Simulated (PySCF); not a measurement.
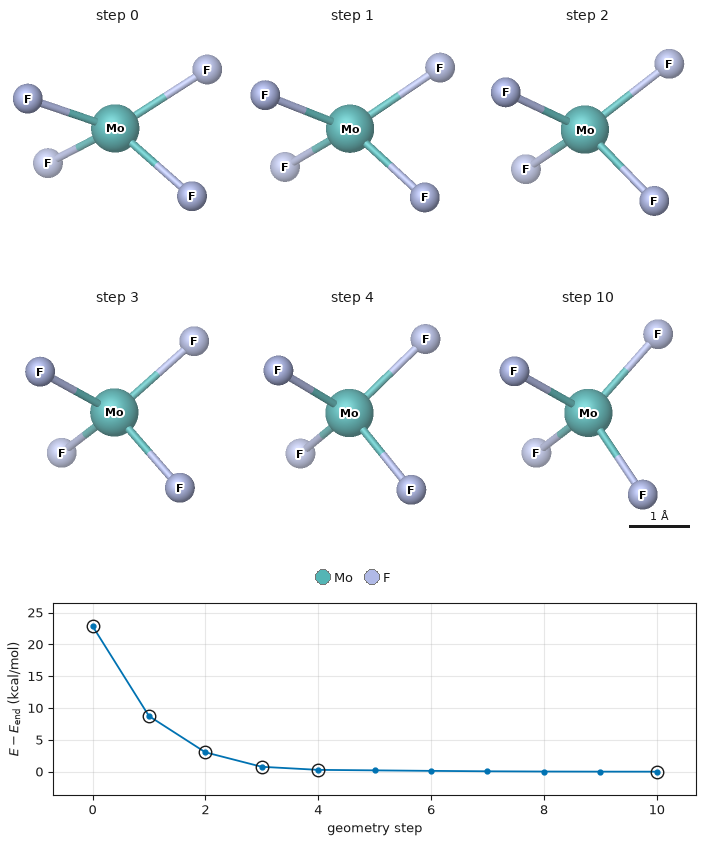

Frames of a relaxation of MoF4 (multiplicity 3), marked on the history of the run. A ball-and-stick model, seen face on.

The start comes from GFN2-xTB. Its atoms were then displaced at random by about 0.03 Å.

All numbers below come from PySCF, PBE0-D3(BJ)/def2-SVP geometry optimisation, gas phase. 

Question: What happens along the run?

Answer: The energy falls by 22.9 kcal/mol in 10 geometry steps. The atom that moves furthest after the best rigid fit is an F atom (0.47 Å). Largest moves by element: F 0.47 Å, Mo 0.08 Å. Among the contacts that change: F–Mo 1.718 → 1.846 Å, F–Mo 1.797 → 1.845 Å, F–Mo 1.875 → 1.846 Å. Among the angles between lasting bonds that change: F–Mo–F 79.2° → 110.2°, F–Mo–F 83.7° → 109.0°, F–Mo–F 128.6° → 109.7°. The run took 2.3 min on 1 thread of Intel(R) Xeon(R) Processor @ 2.70GHz (shared host). From step 0 to 1: an F atom moves most (0.15 Å), energy −14.1 kcal/mol. From step 1 to 2: F atoms move most (0.14 Å), energy −5.70 kcal/mol. From step 2 to 3: an F atom moves most (0.13 Å), energy −2.27 kcal/mol. From step 3 to 4: an F atom moves most (0.08 Å), energy −0.48 kcal/mol. From step 4 to 10: F atoms move most (0.10 Å), energy −0.29 kcal/mol.
